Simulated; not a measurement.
# A thicker film of CaS (110) from two thinner ones

In a field along its normal an insulating film takes a dipole p. Written as a length, p/(ε₀AE), it should grow by 1 − 1/ε for each ångström added.

Set-up. Plane waves with PAW datasets (the program's set soft_2), LDA; rocksalt films relaxed at a bulk in-plane lattice constant near the measured one, then held in weak fields of both signs with a dipole correction (A is the cell's area, E the outer field).

| run | distance between the outer atoms (Å) | p/(ε₀AE) (Å) |
| --- | --- | --- |
| 5 units | 7.731 | 8.829 |
| 8 units | 13.552 | 13.534 |
| 12 units | 21.313 | ? |

Q: Estimate the withheld value from the rows shown.

Two rows fix a line: slope = (13.534 − 8.829) / (13.552 − 7.731) = 0.8083, intercept 2.5800. That slope means ε = 1/(1 − 0.8083) = 5.22. At 21.313 it gives 0.8083 × 21.313 + 2.5800 = 19.807 Å, beyond the rows fitted. Rounding of the rows alone allows about ±0.003 Å there; two rows can't show whether the line holds.

The run itself gives 19.832 Å: a miss of +0.025 Å, or 0.1 % of the value. The length is met to within 1 %, though ε is more sensitive than the length: the two thickest films give ε = 5.30.

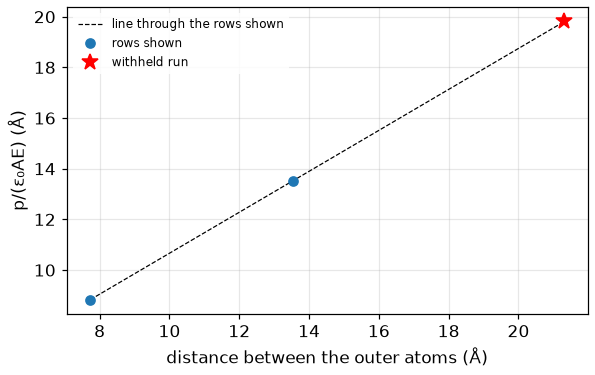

The fit and the withheld run.

**Limits.** This is the electronic response alone. A unit is one step of the cut along the normal (a plane, a pair of planes or a cell), and the layers relax along it, away from their bulk spacing where the functional's lattice constant differs from the one held.

Measured cost of this study's runs, whether or not they are used above (LDA, CaS, k-mesh 8×6×1, cutoff 420 eV), all on 4 threads of Arm Neoverse V1, shared host:

| run | atoms | runs | wall time |
| --- | --- | --- | --- |
| relaxation of atoms | 10 | 3 | 55 to 70 s each |
| SCF | 10 | 3 | 24 to 26 s each |
| relaxation of atoms | 16 | 1 | 3 min |
| SCF | 16 | 3 | 55 to 60 s each |
| relaxation of atoms | 24 | 3 | 4.9 to 7 min each |
| SCF and DOS | 24 | 1 | 2.1 min |
| SCF | 24 | 2 | 2.2 to 2.3 min each |
